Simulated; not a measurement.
# Hf2N: what a guessed cell relaxes into

The task: take a trial cell of Hf2N to zero force and stress.

Computed with an electronic-structure code (DFT PBE, scalar-relativistic, plane waves, PAW, unless a step's input says otherwise).

## 1. The system as given

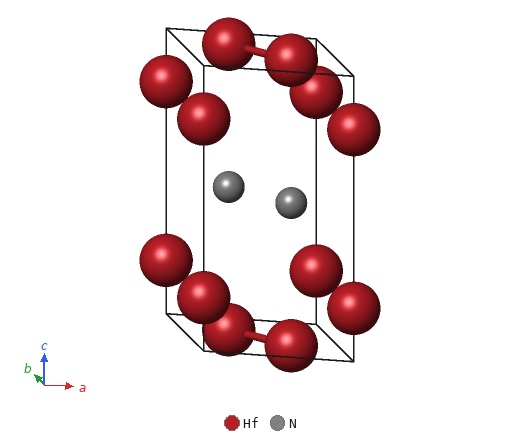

Start, viewed slightly off an axis; hafnium red, nitrogen grey. Atoms on the faces are drawn again on the opposite ones.

As a file:

```xyz
6
Lattice="3.9543 0.0000 0.0000 -1.9771 3.4245 0.0000 0.0000 0.0000 7.4574" Properties=species:S:1:pos:R:3 pbc="T T T"
Hf    0.0000    0.0000    6.0623
Hf    0.0000    0.0000    1.3951
Hf    0.0000    2.2830    0.0000
Hf    1.9771    1.1415    0.0000
N     0.0000    2.2830    3.7287
N     1.9771    1.1415    3.7287
```

A structure generator made this guess: random cell by space group and Wyckoff sites (P6/mmm, No. 191). Its size is a rough estimate.

## 2. The guess as it stands, on a coarse mesh

Contents of input.yaml:

```yaml
crystal:
  lattice:
    - [3.95426414, 0.0, 0.0]
    - [-1.97713207, 3.4244932, 0.0]
    - [0.0, 0.0, 7.45739128]
  atoms:
    - { symbol: Hf, position: [0.0, 0.0, 0.81292917] }
    - { symbol: Hf, position: [0.0, 0.0, 0.18707083] }
    - { symbol: Hf, position: [0.33333333, 0.66666667, 0.0] }
    - { symbol: Hf, position: [0.66666667, 0.33333333, 0.0] }
    - { symbol: "N", position: [0.33333333, 0.66666667, 0.5] }
    - { symbol: "N", position: [0.66666667, 0.33333333, 0.5] }
basis:
  ecutwfc: 420
kpoints:
  mp_grid: { grid: [6, 6, 4] }
hamiltonian:
  xc: pbe
scf:
  occupations: { method: gaussian, width: 0.1 }
  lower_state_search: "off"
output:
  forces: true
  stress: true
  eigenvalues: true
```

The run is started by

```
dft run input.yaml --threads 1 --pin off --max-ram 2560MiB --backend cpu --events-out ev --progress --plain --runs-dir out
```

Output, cut to the lines that bear on the results:

```text
[...]
SCF converged after 8 iterations
Free energy (F): -63635.953928 eV
[...]
E sigma→0 (E₀):  -63635.946052 eV
Entropy (-TS):   -0.015752 eV (-2.625 meV/atom)
Fermi energy:    18.093520 eV
[...]
--- Forces (eV/Å), atoms counted from 1 ---
  atom   1  Hf    -0.00000000     0.00000000    -9.30000338
  atom   2  Hf     0.00000000     0.00000000     9.30000338
  atom   3  Hf     0.00000000     0.00000000     0.00000000
  atom   4  Hf    -0.00000000    -0.00000000    -0.00000000
  atom   5  N     -0.00000000     0.00000000     0.00000000
  atom   6  N      0.00000000    -0.00000000    -0.00000000
[...]
--- Stress (GPa, compression-positive) ---
       52.411277       0.000000       0.000000
       -0.000000      52.411277      -0.000000
        0.000000      -0.000000      26.596039
  P = ⅓ Tr σ = 43.8062 GPa (438.062 kbar)
--- Band table (eV; the first three rows and the last of 21) ---
[...]
```

Run time: 22 s. Hardware: 1 thread of Intel Xeon at 2.50GHz (Skylake/Cascade Lake), shared host; peak memory 0.45 GiB.

Read-out: pressure 43.8 GPa, largest force 9.30 eV/Å, gap on this mesh none (metal). A cheap, loose relaxation comes first.

## 3. Coarse relaxation

input.yaml, as its differences from that of step 2:

```diff
@@ -25 +25,6 @@
   eigenvalues: true
+relax:
+  adjacent_minimum: "off"
+  f_tol: 0.04
+  max_steps: 70
+  cell: { stress_tol: 0.4 }
```

The run is started by

```
dft run input.yaml --threads 1 --pin off --max-ram 2560MiB --backend cpu --events-out ev --progress --plain --runs-dir out
```

Output:

```text
Warning: RAYON_NUM_THREADS=1 ignored (pool sized by the plan → 1); use --threads N
Engine: dft, x86_64-unknown-linux-gnu
Pseudopotentials: kind: paw
Pseudopotential: Hf, paw, valence charge 26, recommended cutoff 420 eV (normal), Hf.paw
Pseudopotential: N, paw, valence charge 5, recommended cutoff 420 eV (normal), N.paw
Functional definition: PBE
  parameter kappa = 0.804
  parameter beta = 0.06672455060314922
  exchange = pbe_x(kappa = kappa, mu = beta*pi^2/3)
  correlation = pbe_c(beta = beta)
Crystal: 6 atoms, lattice volume = 100.983 Å³
Basis set: ecut = 420 eV, 1993 PW (Γ), exchange–correlation on 54×54×100 points (8 copies of the dense FFT grid, shifted against one another)
Bands: 69, of which v1, the nominal top of the filled ones, is band 57 counted from 1 (56 counted from 0)
Symmetry: 24 space group operations
Space group: P6/mmm (ITA 191), of the structure as read, at distance tolerance 4.7e-5 Å
k-points: 21 of 144
Non-local potential: Hf, projectors of the file, l = 0: 3, l = 1: 2, l = 2: 2, l = 3: 3
Non-local potential: N, projectors of the file, l = 0: 2, l = 1: 2, l = 2: 1
PAW form: soft (Blöchl's): semilocal exchange-correlation on the pseudo side does not see the compensation charge
PAW one-centre angular grid: Hf, 590 points (default); XC on 64 Gauss nodes
PAW one-centre angular grid: N, 110 points (default); XC on 64 Gauss nodes
Initial density: superposition of atomic densities (neutral atoms: chi_scale 0, normalization atom), corrected by the library's trained network
Initial wavefunctions: pseudopotential atomic-orbital guess
Functional: x = pbe(κ = 0.804, μ = 0.2195149727645171), c = pbe(β = 0.06672455060314922)
SCF iter   1: F=—  HF=-63636.032612 eV  |F-HF|=—  |Δ(HF+E_count)|=         —  Δρ=1.45e-2  dr2=2.89e-1  ethr=1.77e-3  ⟨swp⟩=6.7  Hψ=5812  notcnv=0  defer=2
preconditioner: auto → LDOS  [metal: Δε(μ)=0.048 eV  Ē_g=16.433 eV  σ=0.100 eV  W_gap=0.26  n_scr=36 (ndim 8)  ℏωp=38.0 eV  f_vac=0.051  D(μ)=4.18/eV (n_scr^D=36)  β→1.0]
SCF iter   2: F=—  HF=-63635.995785 eV  |F-HF|=—  |Δ(HF+E_count)|=   3.68e-2  Δρ=9.55e-3  dr2=1.44e-1  ethr=2.54e-4  ⟨swp⟩=3.8  Hψ=3530  notcnv=0  defer=80
SCF iter   3: F=—  HF=-63635.955859 eV  |F-HF|=—  |Δ(HF+E_count)|=   3.99e-2  Δρ=2.52e-3  dr2=5.83e-3  ethr=1.26e-4  ⟨swp⟩=2.9  Hψ=2844  notcnv=0  defer=78
SCF iter   4: F=—  HF=-63635.954181 eV  |F-HF|=—  |Δ(HF+E_count)|=   1.68e-3  Δρ=7.09e-4  dr2=4.62e-4  ethr=5.11e-6  ⟨swp⟩=3.0  Hψ=3107  notcnv=0  defer=78
SCF iter   5: F=—  HF=-63635.954064 eV  |F-HF|=—  |Δ(HF+E_count)|=   1.16e-4  Δρ=2.82e-4  dr2=6.86e-5  ethr=4.05e-7  ⟨swp⟩=3.1  Hψ=2916  notcnv=0  defer=78
SCF iter   6: F=—  HF=-63635.953923 eV  |F-HF|=—  |Δ(HF+E_count)|=   1.41e-4  Δρ=8.71e-5  dr2=5.94e-6  ethr=6.02e-8  ⟨swp⟩=2.9  Hψ=2710  notcnv=0  defer=78
SCF iter   7: F=—  HF=-63635.953928 eV  |F-HF|=—  |Δ(HF+E_count)|=   4.75e-6  Δρ=2.26e-5  dr2=6.00e-7  ethr=5.21e-9  ⟨swp⟩=2.9  Hψ=2891  notcnv=0  defer=78
SCF iter   8: F=-63635.953928 eV  HF=-63635.953928 eV  |F-HF|=1.16e-8  |Δ(HF+E_count)|=   5.31e-8  Δρ=6.60e-6  dr2=2.41e-8  ethr=8.77e-11  ⟨swp⟩=15.8  Hψ=10359  notcnv=0
SCF 1 converged in 8 iterations: F = -63635.953928 eV  dr2 = 2.41e-8
relax step   1: F+E_penalty+E_count = -63635.95392758 eV  Δ(F+E_penalty+E_count) = +0.000e0 eV  max|allowed force component| = 9.300e0 eV/Å  Δτ_max = 0.0000 Å  P = +43.806 GPa  Ω = 100.983 Å³  (8 SCF iters, dr2 threshold 1.00e-7 eV, accepted)
[... from here on, the SCF cycles and remarks between the steps are left out ...]
relax step   2: F+E_penalty+E_count = -63640.10885803 eV  Δ(F+E_penalty+E_count) = -4.155e0 eV  max|allowed force component| = 4.795e0 eV/Å  Δτ_max = 0.1916 Å  P = +17.428 GPa  Ω = 108.415 Å³  energy of the carried Pulay correction = -1.371e-2 eV  (11 SCF iters, dr2 threshold 6.00e-7 eV, accepted)
relax step   3: F+E_penalty+E_count = -63642.32573685 eV  Δ(F+E_penalty+E_count) = -2.217e0 eV  max|allowed force component| = 3.837e0 eV/Å  Δτ_max = 0.1943 Å  P = +5.895 GPa  Ω = 109.383 Å³  energy of the carried Pulay correction = -1.543e-2 eV  (11 SCF iters, dr2 threshold 6.00e-7 eV, accepted)
relax step   4: F+E_penalty+E_count = -63644.12882209 eV  Δ(F+E_penalty+E_count) = -1.803e0 eV  max|allowed force component| = 2.582e0 eV/Å  Δτ_max = 0.1961 Å  P = -0.792 GPa  Ω = 107.677 Å³  energy of the carried Pulay correction = -1.239e-2 eV  (9 SCF iters, dr2 threshold 6.00e-7 eV, accepted)
relax step   5: F+E_penalty+E_count = -63645.04936293 eV  Δ(F+E_penalty+E_count) = -9.205e-1 eV  max|allowed force component| = 4.002e-1 eV/Å  Δτ_max = 0.1781 Å  P = -1.550 GPa  Ω = 103.544 Å³  energy of the carried Pulay correction = -4.838e-3 eV  (9 SCF iters, dr2 threshold 6.00e-7 eV, accepted)
relax step   6: F+E_penalty+E_count = -63645.23218391 eV  Δ(F+E_penalty+E_count) = -1.828e-1 eV  max|allowed force component| = 9.631e-1 eV/Å  Δτ_max = 0.0617 Å  P = -0.759 GPa  Ω = 100.880 Å³  energy of the carried Pulay correction = +1.965e-4 eV  (9 SCF iters, dr2 threshold 6.00e-7 eV, accepted)
relax step   7: F+E_penalty+E_count = -63645.49042242 eV  Δ(F+E_penalty+E_count) = -2.582e-1 eV  max|allowed force component| = 1.709e0 eV/Å  Δτ_max = 0.0178 Å  P = -0.178 GPa  Ω = 98.715 Å³  energy of the carried Pulay correction = +4.389e-3 eV  (9 SCF iters, dr2 threshold 6.00e-7 eV, accepted)
relax step   8: F+E_penalty+E_count = -63645.79358939 eV  Δ(F+E_penalty+E_count) = -3.032e-1 eV  max|allowed force component| = 1.937e0 eV/Å  Δτ_max = 0.0442 Å  P = -0.001 GPa  Ω = 97.319 Å³  energy of the carried Pulay correction = +7.139e-3 eV  (9 SCF iters, dr2 threshold 6.00e-7 eV, accepted)
relax step   9: F+E_penalty+E_count = -63646.14451308 eV  Δ(F+E_penalty+E_count) = -3.509e-1 eV  max|allowed force component| = 2.043e0 eV/Å  Δτ_max = 0.0489 Å  P = +1.524 GPa  Ω = 95.898 Å³  energy of the carried Pulay correction = +9.979e-3 eV  (9 SCF iters, dr2 threshold 6.00e-7 eV, accepted)
relax step  10: F+E_penalty+E_count = -63646.55348429 eV  Δ(F+E_penalty+E_count) = -4.090e-1 eV  max|allowed force component| = 3.362e0 eV/Å  Δτ_max = 0.0501 Å  P = +4.612 GPa  Ω = 94.126 Å³  energy of the carried Pulay correction = +1.358e-2 eV  (8 SCF iters, dr2 threshold 6.00e-7 eV, accepted)
relax step  11: F+E_penalty+E_count = -63647.48300944 eV  Δ(F+E_penalty+E_count) = -9.295e-1 eV  max|allowed force component| = 3.211e-1 eV/Å  Δτ_max = 0.1930 Å  P = +6.346 GPa  Ω = 96.038 Å³  energy of the carried Pulay correction = +9.697e-3 eV  (11 SCF iters, dr2 threshold 6.00e-7 eV, accepted)
relax step  12: F+E_penalty+E_count = -63647.22089817 eV  Δ(F+E_penalty+E_count) = +2.621e-1 eV  max|allowed force component| = 1.515e0 eV/Å  Δτ_max = 0.0319 Å  P = +3.809 GPa  Ω = 99.077 Å³  energy of the carried Pulay correction = +3.681e-3 eV  (12 SCF iters, dr2 threshold 6.00e-7 eV, rejected (line search))
relax step  13: F+E_penalty+E_count = -63647.52105146 eV  Δ(F+E_penalty+E_count) = -3.804e-2 eV  max|allowed force component| = 4.750e-1 eV/Å  Δτ_max = 0.0060 Å  P = -3.236 GPa  Ω = 101.551 Å³  energy of the carried Pulay correction = -1.083e-3 eV  (11 SCF iters, accepted)
relax step  14: F+E_penalty+E_count = -63647.55919889 eV  Δ(F+E_penalty+E_count) = -3.815e-2 eV  max|allowed force component| = 1.013e0 eV/Å  Δτ_max = 0.0097 Å  P = +0.191 GPa  Ω = 99.580 Å³  energy of the carried Pulay correction = +2.703e-3 eV  (8 SCF iters, dr2 threshold 6.00e-7 eV, accepted)
relax step  15: F+E_penalty+E_count = -63647.57247939 eV  Δ(F+E_penalty+E_count) = -1.328e-2 eV  max|allowed force component| = 7.207e-2 eV/Å  Δτ_max = 0.0230 Å  P = +0.004 GPa  Ω = 99.946 Å³  energy of the carried Pulay correction = +1.994e-3 eV  (6 SCF iters, dr2 threshold 6.00e-7 eV, accepted)
relax step  16: F+E_penalty+E_count = -63647.57264079 eV  Δ(F+E_penalty+E_count) = -1.614e-4 eV  max|allowed force component| = 6.503e-4 eV/Å  Δτ_max = 0.0016 Å  P = +0.003 GPa  Ω = 99.919 Å³  energy of the carried Pulay correction = +2.047e-3 eV  (6 SCF iters, dr2 threshold 3.25e-7 eV, accepted)
relax step  17: F+E_penalty+E_count = -63648.14370011 eV  Δ(F+E_penalty+E_count) = -5.711e-1 eV  max|allowed force component| = 8.408e-3 eV/Å  Δτ_max = 0.0000 Å  P = +5.863 GPa  Ω = 99.919 Å³  stress off target by 8.73e0 GPa  SCF on the basis re-selected at this cell (its energy is not comparable with the rows above)  (10 SCF iters)
relax step  18: F+E_penalty+E_count = -63648.30172363 eV  Δ(F+E_penalty+E_count) = -1.580e-1 eV  max|allowed force component| = 6.382e-2 eV/Å  Δτ_max = 0.0100 Å  P = +2.812 GPa  Ω = 103.509 Å³  energy of the carried Pulay correction = -4.782e-3 eV  (9 SCF iters, dr2 threshold 6.00e-7 eV, accepted)
relax step  19: F+E_penalty+E_count = -63648.34343508 eV  Δ(F+E_penalty+E_count) = -4.171e-2 eV  max|allowed force component| = 7.945e-2 eV/Å  Δτ_max = 0.0060 Å  P = +0.350 GPa  Ω = 106.653 Å³  energy of the carried Pulay correction = -8.845e-3 eV  (9 SCF iters, dr2 threshold 6.00e-7 eV, accepted)
relax step  20: F+E_penalty+E_count = -63648.34395574 eV  Δ(F+E_penalty+E_count) = -5.207e-4 eV  max|allowed force component| = 3.417e-2 eV/Å  Δτ_max = 0.0012 Å  P = -0.042 GPa  Ω = 107.222 Å³  energy of the carried Pulay correction = -9.564e-3 eV  (7 SCF iters, dr2 threshold 6.00e-7 eV, accepted)
relax step  21: F+E_penalty+E_count = -63648.35806357 eV  Δ(F+E_penalty+E_count) = -1.411e-2 eV  max|allowed force component| = 3.652e-2 eV/Å  Δτ_max = 0.0000 Å  P = +0.114 GPa  Ω = 107.222 Å³  stress off target by 1.71e-1 GPa  SCF on the basis re-selected at this cell (its energy is not comparable with the rows above)  (6 SCF iters)
basis re-selected at this cell: Δ(F+E_penalty+E_count) = -1.411e-2 eV, ΔP = +0.157 GPa vs the last step (what re-selecting the basis moved, of the pressure what is left beyond the Pulay correction that the steps carried, after the strain that the cell walked since its last selection, with what the two solves' SCF thresholds leave and, on support functions, any second-order correction that the steps lacked; it is no measure of the basis error at this ecutwfc). This SCF's stress stands 1.71e-1 GPa from its target on what of the cell is left free (relax.cell.stress_tol is 4.00e-1 GPa) and its largest allowed force component is 3.65e-2 eV/Å (relax.f_tol is 4.00e-2 eV/Å): within both
SCF converged after 6 iterations
Free energy (F): -63648.358064 eV
Harris-Foulkes:  -63648.358064 eV  (|F-HF|=1.35e-9)
Internal energy: -63648.330637 eV  (E = F + TS)
E sigma→0 (E₀):  -63648.344350 eV
Entropy (-TS):   -0.027426 eV (-4.571 meV/atom)
Fermi energy:    17.148089 eV
--- Per-component energies (eV) ---
  E_band       = -15.067324
  E_kinetic    = 1955.479409
  E_local      = -23311.810872  (includes V_loc(G=0)·N_el)
  E_nonlocal   = -4883.378183
  E_hartree    = 10897.815726
  E_xc         = -1319.919260
  E_vxc        = -1216.721797  (∫ρ·V_xc dr)
  E_paw        = -27966.383914  (= ΣΔE_a)
  E_vpaw       = 5645.729062  (= ΣTr[D̂ρ^β])
  E_aug_tail   = 0.000160  (compensation charges beyond the density's cutoff)
  E_ewald      = -19020.133705
  E_smearing   = -0.027426  (= −TS)
  E_closure    = 0.000000  (closes the sum)
  Σ components = -63648.358064   (vs F -63648.358064, Δ=0.00e0)
--- Forces (eV/Å), atoms counted from 1 ---
  atom   1  Hf    -0.00000000     0.00000000     0.03651941
  atom   2  Hf     0.00000000    -0.00000000    -0.03651941
  atom   3  Hf     0.00000000    -0.00000000     0.00000000
  atom   4  Hf    -0.00000000     0.00000000    -0.00000000
  atom   5  N      0.00000000    -0.00000000     0.00000000
  atom   6  N     -0.00000000     0.00000000    -0.00000000
  max |Σ_I F_I| component: 1.97e-17 eV/Å
--- Stress (GPa, compression-positive) ---
        0.170776      -0.000000      -0.000000
       -0.000000       0.170776       0.000000
       -0.000000       0.000000       0.001306
  P = ⅓ Tr σ = 0.1143 GPa (1.143 kbar)
--- Band table (eV; the first three rows and the last of 21) ---
  k-point 0: bands = ["-44.6900", "-44.6091", "-44.5646", "-43.9886", "-15.3212", "-13.6519", "-13.6519", "-13.5130", "-13.5130", "-13.3001", "-13.1652", "-12.9837", "-12.9837", "-12.7164", "-12.7164", "-10.8334", "3.7116", "4.8721", "5.3011", "5.3084", "5.3648", "5.3648", "5.3766", "5.3766", "5.3838", "5.3866", "5.3943", "5.3943", "5.3989", "5.4206", "5.4206", "5.4289", "5.5884", "5.6151", "5.6151", "5.7021", "5.7021", "5.7304", "5.7417", "5.7421", "5.7430", "5.8093", "5.8093", "5.9170", "5.9170", "5.9941", "11.9893", "14.1278", "14.1278", "14.5474", "14.6326", "14.6326", "15.1837", "15.9514", "15.9514", "16.1617", "16.7923", "16.7923", "18.4606", "18.4606", "19.1472", "19.1472", "19.7638", "19.7638", "20.0864", "20.0864", "20.4565", "20.5817", "22.8393"]
[... 3 lines left out ...]
--- Relaxed structure (19 steps of the walk, 18 accepted, 2 SCFs on fresh bases) ---
  F+E_penalty+E_count = -63648.35806357 eV   max|allowed force component| = 3.652e-2 eV/Å   (the final SCF, on the basis selected at the relaxed cell)
  cell:  # Å, volume = 107.2218 Å³
    - [5.123345110943408, -8.50406427461777e-33, 2.943714556598459e-33]
    - [-2.561672555471704, 4.436947018431794, -1.2210549809174397e-33]
    - [4.523513245171438e-33, 7.517770592117305e-34, 4.716776717785072]
  atoms:
    - { symbol: Hf, position: [3.795837953232487e-33, -6.7331601895543045e-34, 0.7529612618344116] }
    - { symbol: Hf, position: [4.845086654309255e-33, 7.514269260268243e-34, 0.2470387381655885] }
    - { symbol: Hf, position: [0.33333333333333337, 0.6666666666666667, 9.69241684102267e-20] }
    - { symbol: Hf, position: [0.6666666666666666, 0.33333333333333337, 9.692416841022533e-20] }
    - { symbol: N, position: [0.33333333333333337, 0.6666666666666667, 0.5] }
    - { symbol: N, position: [0.6666666666666666, 0.33333333333333337, 0.5] }
```

Run time: 9.7 min. Hardware: 1 thread of Intel Xeon at 2.50GHz (Skylake/Cascade Lake), shared host; peak memory 0.48 GiB.

The steps of the relaxation:

| step | energy from step 1 (eV/cell) | largest force component (eV/Å) | pressure (GPa) | volume (Å³) |
| --- | --- | --- | --- | --- |
| 1 | 0.0000 | 9.3000 | 43.81 | 100.98 |
| 2 | -4.1549 | 4.7951 | 17.43 | 108.42 |
| 3 | -6.3718 | 3.8374 | 5.89 | 109.38 |
| 4 | -8.1749 | 2.5815 | -0.79 | 107.68 |
| 5 | -9.0954 | 0.4002 | -1.55 | 103.54 |
| 6 | -9.2783 | 0.9631 | -0.76 | 100.88 |
| 7 | -9.5365 | 1.7088 | -0.18 | 98.71 |
| 8 | -9.8397 | 1.9367 | 0.00 | 97.32 |
| 9 | -10.1906 | 2.0435 | 1.52 | 95.90 |
| 10 | -10.5996 | 3.3625 | 4.61 | 94.13 |
| 11 | -11.5291 | 0.3211 | 6.35 | 96.04 |
| 12 | -11.2670 | 1.5154 | 3.81 | 99.08 |
| 13 | -11.5671 | 0.4750 | -3.24 | 101.55 |
| 14 | -11.6053 | 1.0125 | 0.19 | 99.58 |
| 15 | -11.6186 | 0.0721 | 0.00 | 99.95 |
| 16 | -11.6187 | 0.0006 | 0.00 | 99.92 |
| 17 | -12.1898 | 0.0084 | 5.86 | 99.92 |
| 18 | -12.3478 | 0.0638 | 2.81 | 103.51 |
| 19 | -12.3895 | 0.0795 | 0.35 | 106.65 |
| 20 | -12.3900 | 0.0342 | -0.04 | 107.22 |
| 21 | -12.4041 | 0.0365 | 0.11 | 107.22 |

Step 1 is the start. Steps 17, 21 each repeat the geometry before them on a plane-wave basis chosen anew, so the energy can jump there without any move. Step 12 was tried and not accepted.

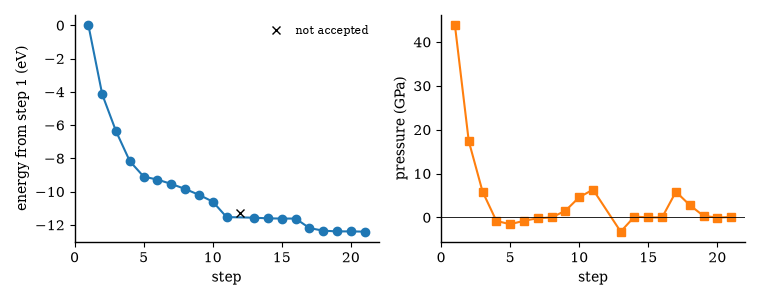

Energy and pressure along the relaxation.

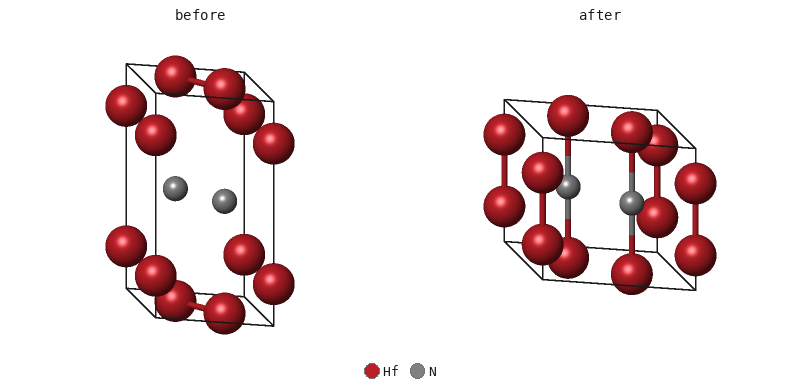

Before and after, at one scale.

|  | before | after | change |
| --- | --- | --- | --- |
| a (Å) | 3.954 | 5.123 | +29.6 % |
| b (Å) | 3.954 | 5.123 | +29.6 % |
| c (Å) | 7.457 | 4.717 | -36.8 % |
| volume (Å³/atom) | 16.83 | 17.87 | +6.2 % |
| shortest distance (Å) | 2.283 | 2.330 | +2.1 % |
| space group (0.01 Å) | P6/mmm | P6/mmm | same |

Forces and stress were held to the start's 24 operations: a distortion of lower symmetry was not tested.

[end of part 1 of 2]
